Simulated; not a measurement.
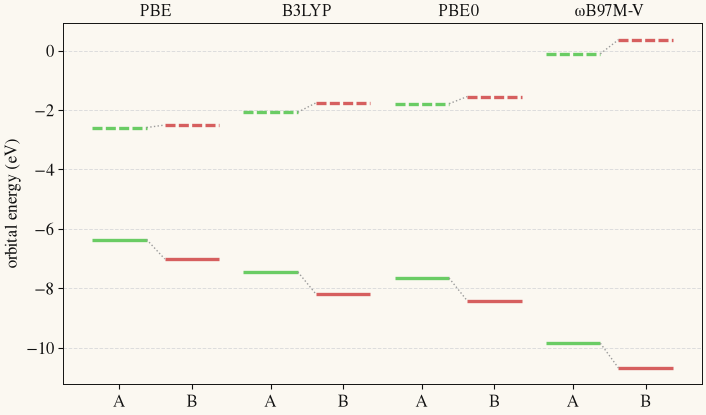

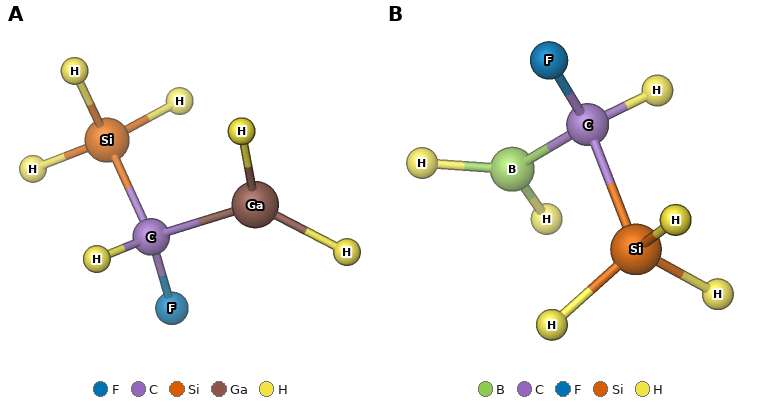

One change: A, CH₆FGaSi (SMILES F[C@H]([SiH3])[GaH2]), becomes B, CH₆BFSi (SMILES B[C@@H](F)[SiH3]). GaH₂ on C is replaced by BH₂. HOMO (solid) and LUMO (dashed) computed in def2-TZVPP at PBE0-D4/def2-TZVP geometries, both minima by their frequencies, gas phase. Empty levels above zero depend strongly on the basis.

What does the change do to HOMO and LUMO?

PBE: the HOMO falls by 0.65 eV, the LUMO rises by 0.08 eV, and the separation goes from 3.77 to 4.51 eV. B3LYP: the HOMO falls by 0.75 eV, the LUMO rises by 0.32 eV, and the separation goes from 5.38 to 6.44 eV. PBE0: the HOMO falls by 0.76 eV, the LUMO rises by 0.24 eV, and the separation goes from 5.87 to 6.87 eV. ωB97M-V: the HOMO falls by 0.83 eV, the LUMO rises by 0.48 eV, and the separation goes from 9.74 to 11.05 eV.

Do the functionals agree on the effect?

They agree on the direction for both levels; the HOMO shift lies between −0.83 and −0.65 eV and the LUMO shift between 0.08 and 0.48 eV, while the separations themselves differ by up to 6.5 eV between functionals.
